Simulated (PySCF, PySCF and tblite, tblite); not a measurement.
# C₅H₁₀N₂: a path driven as rotation about a bond, and NMR exchange

How fast is rotation about a bond in C₅H₁₀N₂ (`[H]/N=C\C(C)=N\CC`), and when do the exchanging lines merge?

Programs: PySCF 2.14.0 with density-fitted response routines of our own, and tblite 0.8.0. All values are computed, except where a source is named. Atoms count from 0 throughout.

## Step 1: The molecule as given

17 atoms, charge 0, multiplicity 1; geometry from: force field or distance geometry start.

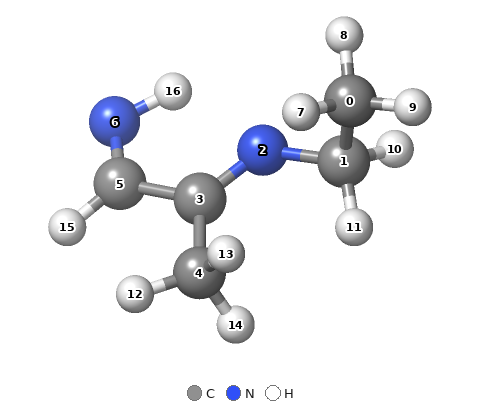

The starting geometry (carbon grey, nitrogen blue, hydrogen white), atoms numbered.

## Step 2: GFN2-xTB relaxation, start minimum

The job: settings as JSON, then the geometry in Å.

```
{"job": {"xc": "GFN2-xTB", "basis": "xTB", "kind": "relax"}, "charge": 0, "multiplicity": 1}
C     -2.276900     0.198700    -0.236400
C     -1.255000     0.024900     0.849900
N     -0.011900     0.710200     0.490000
C      0.961900     0.059300    -0.031700
C      1.013500    -1.422200    -0.301400
C      2.205400     0.841200    -0.345700
N      2.257200     2.119900    -0.142100
H     -1.939200    -0.235800    -1.173200
H     -2.475500     1.260500    -0.415900
H     -3.232500    -0.277600     0.051700
H     -1.628400     0.465600     1.785300
H     -1.104400    -1.045600     1.077200
H      1.863600    -1.663900    -0.935800
H      0.110700    -1.740100    -0.829200
H      1.108200    -1.959100     0.634700
H      3.060500     0.281600    -0.740200
H      1.336000     2.394200     0.252900
```

Run with:

```bash
OMP_NUM_THREADS=1 python ens_run.py task.json out
```

This one command runs the whole study; its stages follow in the order run.

Standard output:

```text
step      E/eV     max force
  0    -587.46055    2.473
  1    -587.53301    2.217
  2    -587.57356    0.490
  3    -587.58941    0.335
  4    -587.60823    0.464
  5    -587.61384    0.262
  6    -587.61916    0.234
  7    -587.62406    0.186
  8    -587.62682    0.144
  9    -587.62930    0.107
 10    -587.63082    0.097
 11    -587.63180    0.072
 12    -587.63242    0.067
 13    -587.63294    0.077
 14    -587.63341    0.065
 15    -587.63378    0.054
 16    -587.63406    0.043
 17    -587.63431    0.047
 18    -587.63455    0.042
 19    -587.63476    0.033
 20    -587.63492    0.031
 21    -587.63508    0.035
 22    -587.63524    0.036
 23    -587.63539    0.027
 24    -587.63550    0.024
 25    -587.63560    0.022
 26    -587.63568    0.023
 27    -587.63575    0.021
 28    -587.63581    0.017
 29    -587.63587    0.017
 30    -587.63594    0.025
 31    -587.63602    0.023
 32    -587.63609    0.020
 33    -587.63615    0.021
 34    -587.63622    0.027
 35    -587.63633    0.038
 36    -587.63648    0.039
 37    -587.63663    0.030
 38    -587.63676    0.033
 39    -587.63689    0.029
 40    -587.63704    0.037
 41    -587.63722    0.039
 42    -587.63736    0.032
 43    -587.63744    0.020
 44    -587.63749    0.020
 45    -587.63752    0.015
 46    -587.63755    0.010
 47    -587.63756    0.010
 48    -587.63758    0.009
 49    -587.63759    0.010
 50    -587.63760    0.008
 51    -587.63761    0.011
 52    -587.63763    0.014
 53    -587.63766    0.014
 54    -587.63770    0.018
 55    -587.63774    0.021
 56    -587.63778    0.021
 57    -587.63782    0.019
 58    -587.63788    0.020
 59    -587.63795    0.025
 60    -587.63804    0.025
 61    -587.63813    0.029
 62    -587.63821    0.027
 63    -587.63828    0.019
 64    -587.63834    0.017
 65    -587.63840    0.019
 66    -587.63845    0.018
 67    -587.63849    0.014
 68    -587.63851    0.011
 69    -587.63854    0.011
 70    -587.63857    0.021
 71    -587.63861    0.019
 72    -587.63866    0.020
 73    -587.63872    0.022
 74    -587.63880    0.018
 75    -587.63889    0.032
 76    -587.63897    0.032
 77    -587.63904    0.023
 78    -587.63910    0.021
 79    -587.63918    0.027
 80    -587.63928    0.034
 81    -587.63936    0.029
 82    -587.63943    0.026
 83    -587.63951    0.032
 84    -587.63960    0.034
 85    -587.63973    0.029
 86    -587.63983    0.024
 87    -587.63996    0.029
 88    -587.64010    0.036
 89    -587.64026    0.032
 90    -587.63999    0.086
 91    -587.64047    0.028
 92    -587.64058    0.026
 93    -587.63978    0.133
 94    -587.64099    0.023
 95    -587.64117    0.024
 96    -587.63912    0.169
 97    -587.64150    0.022
 98    -587.64170    0.023
 99    -587.63564    0.266
100    -587.64196    0.024
101    -587.64217    0.025
102    -587.63741    0.271
103    -587.64253    0.024
104    -587.64282    0.024
105    -587.63705    0.305
106    -587.64321    0.024
107    -587.64351    0.026
108    -587.63689    0.340
109    -587.64393    0.026
110    -587.64423    0.030
111    -587.64003    0.286
112    -587.64471    0.031
113    -587.64501    0.037
114    -587.64474    0.163
115    -587.64559    0.046
116    -587.64581    0.056
117    -587.64621    0.101
118    -587.64657    0.075
119    -587.64707    0.027
120    -587.64754    0.059
121    -587.64793    0.079
122    -587.64821    0.040
123    -587.64855    0.034
124    -587.64866    0.128
125    -587.64913    0.034
126    -587.64934    0.027
127    -587.64970    0.047
128    -587.64987    0.041
129    -587.65028    0.035
130    -587.65076    0.051
131    -587.65108    0.041
132    -587.65133    0.041
133    -587.65179    0.062
134    -587.65199    0.072
135    -587.65269    0.068
136    -587.65329    0.065
137    -587.65411    0.071
138    -587.65522    0.071
139    -587.65298    0.239
140    -587.65715    0.166
141    -587.65844    0.057
142    -587.65925    0.132
143    -587.66029    0.061
144    -587.66133    0.054
145    -587.66234    0.124
146    -587.66298    0.090
147    -587.66365    0.065
148    -587.66462    0.070
149    -587.66494    0.064
150    -587.66529    0.046
151    -587.66557    0.032
152    -587.66581    0.029
153    -587.66601    0.028
154    -587.66610    0.023
155    -587.66619    0.016
156    -587.66627    0.016
157    -587.66633    0.016
158    -587.66638    0.013
159    -587.66641    0.013
160    -587.66643    0.015
161    -587.66645    0.013
162    -587.66647    0.010
163    -587.66649    0.008
164    -587.66650    0.010
165    -587.66651    0.011
166    -587.66653    0.011
167    -587.66654    0.009
168    -587.66655    0.010
169    -587.66656    0.010
170    -587.66657    0.008
171    -587.66659    0.008
172    -587.66660    0.010
173    -587.66661    0.010
174    -587.66663    0.009
175    -587.66664    0.009
176    -587.66666    0.009
177    -587.66668    0.013
178    -587.66670    0.011
179    -587.66671    0.008
180    -587.66672    0.007
181    -587.66674    0.009
182    -587.66675    0.011
183    -587.66677    0.011
184    -587.66679    0.010
185    -587.66680    0.011
186    -587.66682    0.009
187    -587.66683    0.008
188    -587.66684    0.010
189    -587.66685    0.007
190    -587.66685    0.005
191    -587.66685    0.005
192    -587.66686    0.005
193    -587.66686    0.006
194    -587.66687    0.006
195    -587.66688    0.008
196    -587.66689    0.005
197    -587.66689    0.004
198    -587.66689    0.005
199    -587.66690    0.005
200    -587.66690    0.004
201    -587.66690    0.004
202    -587.66691    0.005
203    -587.66691    0.007
204    -587.66692    0.007
205    -587.66692    0.006
206    -587.66693    0.007
207    -587.66694    0.008
208    -587.66694    0.006
209    -587.66695    0.005
210    -587.66695    0.005
211    -587.66695    0.006
212    -587.66696    0.005
213    -587.66696    0.004
214    -587.66696    0.003
```

The energy fell by 0.206 eV, and the atoms moved 0.91 Å (root mean square).

## Step 3: Relaxed scan, rotation

The job: settings as JSON, then the geometry in Å.

```
{"job": {"xc": "GFN2-xTB", "basis": "xTB", "coordinate": [["t", [3, 5, 6, 16], 0.5], ["t", [15, 5, 6, 16], 0.5]], "kind": "drive"}, "charge": 0, "multiplicity": 1}
C     -2.517619     0.632638     0.131903
C     -1.305155    -0.287152     0.202374
N     -0.120590     0.460250    -0.086659
C      1.031320    -0.068439    -0.095385
C      1.335184    -1.512018     0.185311
C      2.156595     0.837079    -0.414139
N      2.066242     2.063886    -0.670411
H     -2.596132     1.067634    -0.860736
H     -2.415372     1.438986     0.853096
H     -3.426322     0.076660     0.348278
H     -1.234424    -0.740949     1.201441
H     -1.417703    -1.113020    -0.514782
H      2.400031    -1.716193     0.118884
H      0.804502    -2.145120    -0.527117
H      0.981416    -1.776765     1.182679
H      3.149311     0.394957    -0.426457
H      1.101717     2.399597    -0.638192
```

Standard output:

```text
point  coordinate     E/eV
  0    103.700     -587.60114
  1    117.700     -587.40923
  2    131.900     -587.11024
  3    147.100     -586.74558
  4    165.000     -586.57745
  5    180.000     -586.57608
  6    194.800     -586.56460
  7    212.100     -586.60017
  8    227.800     -586.91738
  9    242.100     -587.18576
 10    256.100     -587.35882
 11    270.000     -587.42152
```

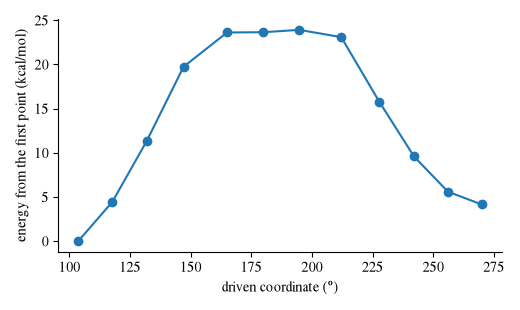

Energy along the scan.

## Step 4: Nudged elastic band, leg 1

The job, as its differences from that of step 3:

```diff
@@ -1,2 +1,2 @@
-{"job": {"xc": "GFN2-xTB", "basis": "xTB", "coordinate": [["t", [3, 5, 6, 16], 0.5], ["t", [15, 5, 6, 16], 0.5]], "kind": "drive"}, "charge": 0, "multiplicity": 1}
+{"job": {"xc": "GFN2-xTB", "basis": "xTB", "kind": "neb"}, "charge": 0, "multiplicity": 1}
 C     -2.517619     0.632638     0.131903
```

Standard output:

```text
image   E - E0 / eV
  0       0.0000
  1       0.0110
  2       0.1248
  3       1.0880
  4       0.2591
  5       0.2492
  6       0.2437
```

The run did not converge, so its numbers are no properties of the molecule.

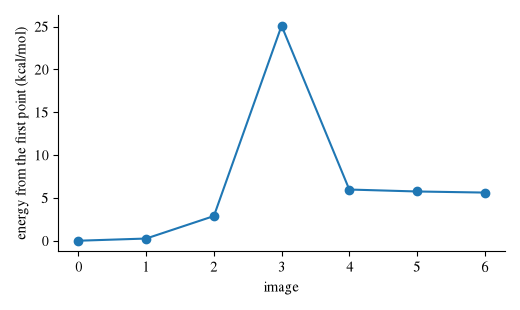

Energy along the band.

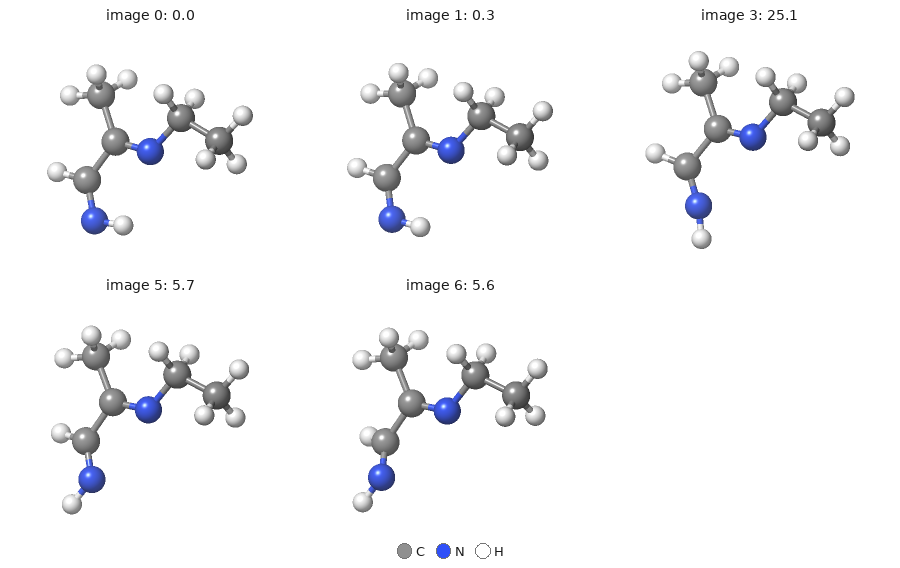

Images along the band, with energies in kcal/mol.

## Step 5: Saddle search, leg 1

The job: settings as JSON, then the geometry in Å.

```
{"job": {"xc": "GFN2-xTB", "basis": "xTB", "kind": "saddle"}, "charge": 0, "multiplicity": 1}
C     -2.613602     0.513659     0.246084
C     -1.344391    -0.327575     0.311963
N     -0.215387     0.451739    -0.107660
C      0.944619    -0.046663    -0.170826
C      1.308310    -1.467428     0.174906
C      2.061853     0.815449    -0.656220
N      2.079218     2.041309    -0.639480
H     -2.798203     0.837036    -0.774712
H     -2.503045     1.396538     0.869489
H     -3.465668    -0.066341     0.595257
H     -1.195274    -0.686296     1.340434
H     -1.449524    -1.217891    -0.325343
H      2.376220    -1.642493     0.070215
H      0.772896    -2.160618    -0.475219
H      1.010415    -1.683293     1.201350
H      2.908048     0.224854    -1.070851
H      2.123515     3.018013    -0.589388
```

Standard output:

```text
step      E/eV     max force
  0    -586.56460   0.1021
  1    -586.56976   0.1924
  2    -586.56799   0.1580
  3    -586.57151   0.2733
  4    -586.57049   0.2523
  5    -586.57701   0.4238
  6    -586.57238   0.3113
  7    -586.57485   0.3758
  8    -586.57858   0.4563
  9    -586.58314   0.5380
 10    -586.58825   0.6149
 11    -586.59409   0.6918
 12    -586.60094   0.7718
 13    -586.60790   0.8435
 14    -586.61339   0.8938
 15    -586.62069   0.9560
 16    -586.62827   1.0132
 17    -586.63655   1.0723
 18    -586.64484   1.1260
 19    -586.65314   1.1743
 20    -586.66050   1.2145
 21    -586.66981   1.2574
 22    -586.67965   1.3008
 23    -586.68850   1.3366
 24    -586.69566   1.3633
 25    -586.70290   1.3892
 26    -586.71157   1.4121
 27    -586.71992   1.4349
 28    -586.72842   1.4545
 29    -586.73553   1.4711
 30    -586.74258   1.4849
 31    -586.74966   1.4920
 32    -586.75669   1.5005
 33    -586.76389   1.5067
 34    -586.77152   1.5125
 35    -586.77862   1.5174
 36    -586.78535   1.5157
 37    -586.79580   1.5149
 38    -586.81241   1.5133
 39    -586.83551   1.5072
 40    -586.87281   1.4767
 41    -586.92216   1.4822
 42    -586.98066   1.4735
 43    -587.07969   1.3992
 44    -587.17145   1.3207
 45    -587.27005   1.2698
 46    -587.36419   1.0821
 47    -587.44165   0.9673
 48    -587.50054   0.9075
 49    -587.55258   0.7760
 50    -587.58935   0.7243
 51    -587.62214   0.5355
 52    -587.64364   0.4293
 53    -587.65730   0.3540
 54    -587.66458   0.1072
 55    -587.66548   0.1517
 56    -587.66616   0.0231
 57    -587.66560   0.0354
 58    -587.66489   0.0314
 59    -587.66394   0.0670
 60    -587.66478   0.0234
 61    -587.66439   0.0141
 62    -587.66370   0.0171
 63    -587.66294   0.0301
 64    -587.66215   0.0242
 65    -587.65892   0.1747
 66    -587.66182   0.0114
 67    -587.66123   0.0112
 68    -587.66061   0.0151
 69    -587.66001   0.0124
 70    -587.65909   0.0362
lowest wavenumbers (cm-1): 37.7 94.5 100.3 142.3 184.1 250.7
```

The run did not converge, so its numbers are no properties of the molecule.

Point group C1; 0 imaginary modes.

## Step 6: Saddle search, leg 1

The job: settings as JSON, then the geometry in Å.

```
{"job": {"xc": "GFN2-xTB", "basis": "xTB", "kind": "saddle"}, "charge": 0, "multiplicity": 1}
C     -2.607525     0.527496     0.192384
C     -1.356826    -0.349233     0.213110
N     -0.196255     0.457511    -0.071394
C      0.973796    -0.028008    -0.092611
C      1.295770    -1.472513     0.165352
C      2.148304     0.858515    -0.373072
N      1.976127     2.022165    -0.730399
H     -2.724458     0.975540    -0.789484
H     -2.509273     1.323905     0.923811
H     -3.504812    -0.046572     0.421974
H     -1.279441    -0.841516     1.195392
H     -1.471221    -1.159634    -0.522870
H      2.362673    -1.663210     0.103230
H      0.782616    -2.110737    -0.553326
H      0.945012    -1.771286     1.152860
H      3.119111     0.313495    -0.213797
H      2.046402     2.964080    -1.021158
```

Standard output:

```text
step      E/eV     max force
  0    -586.57898   0.7449
  1    -586.57154   0.4429
  2    -586.57322   0.0718
  3    -586.57382   0.0473
  4    -586.57403   0.0800
  5    -586.57356   0.1225
  6    -586.57454   0.0134
  7    -586.57462   0.0118
  8    -586.57464   0.0083
  9    -586.57465   0.0032
lowest wavenumbers (cm-1): -1111.8 43.5 60.9 120.9 135.8 164.2
```

Point group Cs; 1 imaginary mode, 1112i cm⁻¹, carried by H16, N6. Steps downhill from it reached both ends.

At the saddle the angle C5–N6–H16 (178°) is nearly straight.

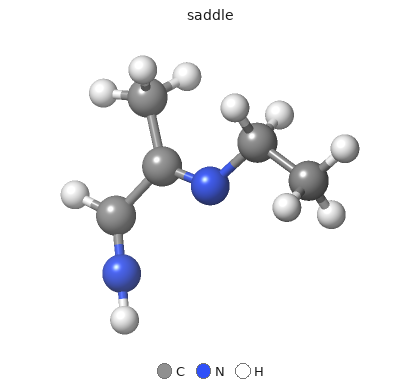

The saddle point.

## Step 7: Shieldings, start: revPBE/pcSseg-1

The job: settings as JSON, then the geometry in Å.

```
{"job": {"kind": "nmr", "xc": "revPBE", "basis": "pcSseg-1", "pop": false}, "charge": 0, "multiplicity": 1}
C     -2.517619     0.632638     0.131903
C     -1.305155    -0.287152     0.202374
N     -0.120590     0.460250    -0.086659
C      1.031320    -0.068439    -0.095385
C      1.335184    -1.512018     0.185311
C      2.156595     0.837079    -0.414139
N      2.066242     2.063886    -0.670411
H     -2.596132     1.067634    -0.860736
H     -2.415372     1.438986     0.853096
H     -3.426322     0.076660     0.348278
H     -1.234424    -0.740949     1.201441
H     -1.417703    -1.113020    -0.514782
H      2.400031    -1.716193     0.118884
H      0.804502    -2.145120    -0.527117
H      0.981416    -1.776765     1.182679
H      3.149311     0.394957    -0.426457
H      1.101717     2.399597    -0.638192
```

Standard output:

```text
coarse grid: 13760 points
cycle   1  E = -305.7522868829  dE =  6.274e-01  |g| = 6.217e-01  |ddm| = 3.682e+00
cycle   2  E = -305.5389118803  dE =  2.134e-01  |g| = 1.131e+00  |ddm| = 2.012e+00
cycle   3  E = -305.8265207517  dE = -2.876e-01  |g| = 3.300e-01  |ddm| = 1.387e+00
cycle   4  E = -305.8525416784  dE = -2.602e-02  |g| = 4.773e-02  |ddm| = 3.025e-01
cycle   5  E = -305.8530148504  dE = -4.732e-04  |g| = 1.718e-02  |ddm| = 5.854e-02
cycle   6  E = -305.8530390415  dE = -2.419e-05  |g| = 1.362e-02  |ddm| = 2.560e-02
cycle   7  E = -305.8530798815  dE = -4.084e-05  |g| = 3.400e-03  |ddm| = 1.417e-02
cycle   8  E = -305.8530828469  dE = -2.965e-06  |g| = 3.565e-04  |ddm| = 3.636e-03
final grid: 131744 points
cycle   9  E = -305.8950797976  dE = -6.261e-05  |g| = 1.324e-02  |ddm| = 4.806e-02
cycle  10  E = -305.8950256564  dE =  5.414e-05  |g| = 1.996e-02  |ddm| = 3.239e-02
cycle  11  E = -305.8951185802  dE = -9.292e-05  |g| = 5.162e-03  |ddm| = 2.054e-02
cycle  12  E = -305.8951248868  dE = -6.307e-06  |g| = 4.458e-04  |ddm| = 4.466e-03
cycle  13  E = -305.8951249214  dE = -3.465e-08  |g| = 2.006e-04  |ddm| = 5.442e-04
cycle  14  E = -305.8951249286  dE = -7.157e-09  |g| = 9.661e-05  |ddm| = 2.616e-04
cycle  15  E = -305.8951249304  dE = -1.840e-09  |g| = 4.117e-05  |ddm| = 1.203e-04
cycle  16  E = -305.8951249309  dE = -4.134e-10  |g| = 5.332e-06  |ddm| = 4.269e-05
converged SCF energy = -305.8951249309

GIAO shielding tensors (ppm)
atom      isotropic    diamagn.    paramagn.     s11        s22        s33       span
  0 C      162.025     245.815     -83.790    146.521    160.137    179.416     32.895
  1 C      131.126     250.304    -119.177    119.289    125.482    148.608     29.319
  2 N     -128.142     335.269    -463.411   -498.082   -117.282    230.938    729.021
  3 C       24.998     258.646    -233.649    -82.690     37.159    120.524    203.214
  4 C      164.033     252.667     -88.633    151.197    161.645    179.259     28.062
  5 C       17.363     250.939    -233.575    -79.974     33.033     99.031    179.005
  6 N      -99.925     326.798    -426.723   -469.823   -104.396    274.443    744.266
  7 H       30.016      30.312      -0.297     27.072     27.923     35.051      7.979
  8 H       30.015      30.307      -0.291     27.075     27.917     35.054      7.979
  9 H       30.437      28.372       2.065     26.410     28.442     36.457     10.047
 10 H       28.293      33.028      -4.735     23.521     29.622     31.735      8.214
 11 H       28.297      33.034      -4.737     23.521     29.632     31.739      8.219
 12 H       29.757      30.672      -0.915     26.795     28.191     34.286      7.491
 13 H       29.945      31.510      -1.565     25.873     29.252     34.711      8.838
 14 H       29.941      31.519      -1.578     25.861     29.275     34.686      8.825
 15 H       23.663      29.714      -6.051     21.906     22.283     26.798      4.892
 16 H       18.775      37.724     -18.950      9.376     21.418     25.530     16.155
```

Wall time 79 s (1 thread of AMD EPYC, shared host); peak memory 0.6 GiB.

In short: HOMO -5.77 eV, LUMO -2.50 eV; dipole 3.57 D.

## Step 8: Shieldings, saddle of leg 1: revPBE/pcSseg-1

The job: settings as JSON, then the geometry in Å.

```
{"job": {"kind": "nmr", "xc": "revPBE", "basis": "pcSseg-1", "pop": false}, "charge": 0, "multiplicity": 1}
C     -2.589903     0.546488     0.165480
C     -1.354143    -0.343368     0.220766
N     -0.191586     0.437669    -0.077329
C      0.968935    -0.063902    -0.091698
C      1.300672    -1.504295     0.190965
C      2.107963     0.842423    -0.414998
N      1.996203     2.036361    -0.672332
H     -2.685954     0.983812    -0.824267
H     -2.497136     1.352468     0.887909
H     -3.484300    -0.030399     0.388379
H     -1.265462    -0.799231     1.217747
H     -1.455288    -1.169251    -0.498417
H      2.369518    -1.687307     0.117584
H      0.779277    -2.150071    -0.516573
H      0.961148    -1.773108     1.191955
H      3.095438     0.330599    -0.403100
H      1.944618     2.991111    -0.882071
```

Standard output:

```text
coarse grid: 13760 points
cycle   1  E = -305.6902524927  dE =  7.134e-01  |g| = 6.684e-01  |ddm| = 3.702e+00
cycle   2  E = -305.4302282153  dE =  2.600e-01  |g| = 1.237e+00  |ddm| = 2.354e+00
cycle   3  E = -305.7704835944  dE = -3.403e-01  |g| = 3.650e-01  |ddm| = 1.797e+00
cycle   4  E = -305.8026513910  dE = -3.217e-02  |g| = 4.563e-02  |ddm| = 3.504e-01
cycle   5  E = -305.8029408305  dE = -2.894e-04  |g| = 3.102e-02  |ddm| = 6.983e-02
cycle   6  E = -305.8031268928  dE = -1.861e-04  |g| = 1.430e-02  |ddm| = 3.828e-02
cycle   7  E = -305.8031731657  dE = -4.627e-05  |g| = 2.382e-03  |ddm| = 1.470e-02
cycle   8  E = -305.8031745851  dE = -1.419e-06  |g| = 3.518e-04  |ddm| = 2.700e-03
final grid: 131744 points
cycle   9  E = -305.8458198809  dE = -5.623e-05  |g| = 1.302e-02  |ddm| = 4.968e-02
cycle  10  E = -305.8457664592  dE =  5.342e-05  |g| = 1.966e-02  |ddm| = 3.251e-02
cycle  11  E = -305.8458580366  dE = -9.158e-05  |g| = 4.871e-03  |ddm| = 2.135e-02
cycle  12  E = -305.8458636361  dE = -5.600e-06  |g| = 3.838e-04  |ddm| = 4.421e-03
cycle  13  E = -305.8458636526  dE = -1.653e-08  |g| = 2.524e-04  |ddm| = 5.032e-04
cycle  14  E = -305.8458636645  dE = -1.186e-08  |g| = 1.108e-04  |ddm| = 3.105e-04
cycle  15  E = -305.8458636673  dE = -2.784e-09  |g| = 3.009e-05  |ddm| = 1.300e-04
cycle  16  E = -305.8458636675  dE = -2.194e-10  |g| = 4.644e-06  |ddm| = 3.437e-05
converged SCF energy = -305.8458636675

GIAO shielding tensors (ppm)
atom      isotropic    diamagn.    paramagn.     s11        s22        s33       span
  0 C      161.665     245.540     -83.876    146.343    159.582    179.069     32.726
  1 C      130.314     250.180    -119.866    116.749    127.018    147.176     30.426
  2 N     -152.526     333.484    -486.010   -580.403   -102.009    224.832    805.234
  3 C       24.295     256.455    -232.160    -81.470     41.149    113.205    194.675
  4 C      165.283     252.300     -87.017    147.845    170.851    177.153     29.308
  5 C       33.147     248.003    -214.856     -7.914     17.723     89.634     97.548
  6 N     -207.431     324.622    -532.053   -907.356    -44.138    329.201   1236.556
  7 H       30.076      30.158      -0.082     27.123     27.937     35.168      8.045
  8 H       30.085      30.160      -0.075     27.134     27.956     35.165      8.031
  9 H       30.463      28.242       2.221     26.470     28.630     36.288      9.818
 10 H       28.292      32.682      -4.390     23.526     29.635     31.715      8.189
 11 H       28.293      32.664      -4.371     23.536     29.621     31.722      8.186
 12 H       29.161      30.199      -1.037     26.646     27.068     33.770      7.124
 13 H       30.008      31.110      -1.102     25.787     29.409     34.828      9.041
 14 H       29.998      31.118      -1.120     25.772     29.417     34.805      9.033
 15 H       21.454      27.497      -6.043     18.992     19.461     25.909      6.917
 16 H        5.623      34.176     -28.553    -28.944     21.845     23.969     52.913
```

It took 78 s on 1 thread of AMD EPYC, shared host; peak memory 0.65 GiB.

This run: HOMO -4.38 eV, LUMO -2.25 eV; dipole 1.20 D.

(Continued in part 2 of 2.)
